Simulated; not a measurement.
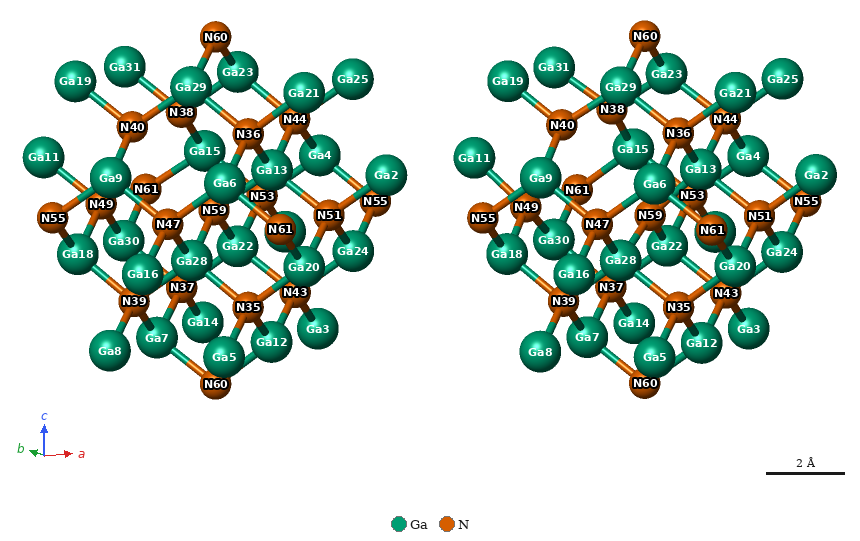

Two geometries of a defect cell of composition Ga31N31, drawn at one scale. One is the start of a relaxation, the other its converged end. A ball-and-stick model of the atoms within 5.0 Å of the atom that moves most (axes of the cell of the calculation (origin shifted)), seen slightly off an axis.

Level of theory: DFT, PBEsol, PAW, plane waves. (plane-wave cutoff 420 eV; k-point mesh 1 × 1 × 1; mesh shifted by (0.25, 0.25, 0.25); no spin polarisation; atoms relaxed in a fixed cell; force threshold 0.03 eV/Å; at most 80 steps)

Which of the two is the end point?

Answer. The right one is the relaxed one. An N atom moves most: 0.22 Å along [1 −1 −1]. By element the largest moves are N 0.22 Å, Ga 0.07 Å. The lattice vectors keep their values. Among the contacts that change: Ga–N 2.005 → 1.873 Å, Ga–N 1.954 → 1.873 Å, Ga–N 1.932 → 1.863 Å, Ga–N 1.961 → 1.900 Å. Among the angles between lasting bonds that change: N–Ga–N 111.3° → 103.5°, Ga–N–Ga 108.3° → 115.3°, N–Ga–N 110.6° → 103.6°. After 6 geometry steps the energy has fallen by 1.135 eV per cell of the calculation. Largest force component: 1.3 eV/Å at the start, 0.011 eV/Å at the end. Cost: 14 s on 1 × NVIDIA GB300 Max-Q with 8 threads of Arm Neoverse-V2, peak memory 1.9 GiB.
